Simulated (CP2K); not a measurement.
# A look at amorphous Al₂O₃

Amorphous Al₂O₃ at 3.14 g/cm³. The cell comes from a melt at 4000 K, run with the pair potential of Pedone and co-workers (2006) and cooled to 300 K at 60 K/ps. After that cell and atoms were relaxed with PBE in CP2K, which took the density from 3.05 to 3.14 g/cm³. The frame is the periodic cell; solids at its faces reach over the edge.

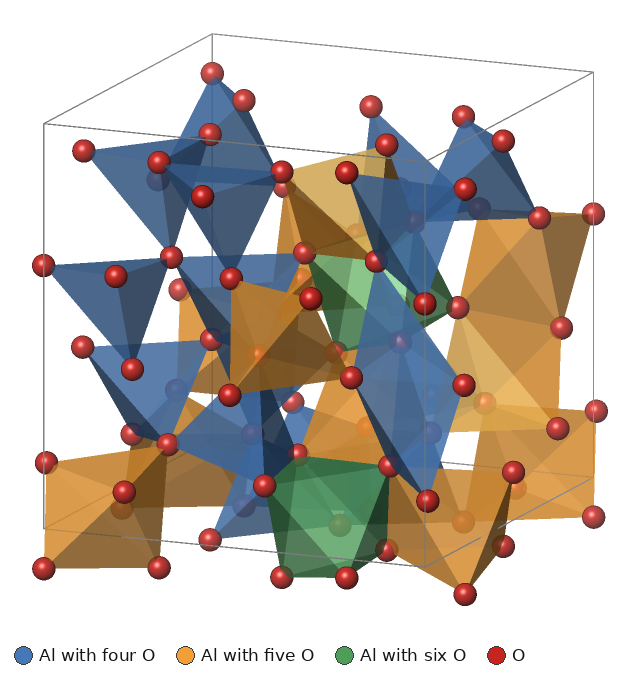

Each solid has an Al atom inside and that atom's O neighbours at its corners; the colour tells how many there are. 17 of the 30 Al atoms have four neighbours, 11 five and 2 six. Of the 122 pairs of neighbouring polyhedra, 107 share a corner and 15 an edge.

Unless a measurement is named, the values are calculated.

Measured cost: 7.6 min on 8 MPI ranks of Arm Neoverse V2, shared host (CP2K, relaxation, PBE, Al2O3, 75 atoms, k-mesh 1×1×1, basis DZVP-MOLOPT-SR-GTH).
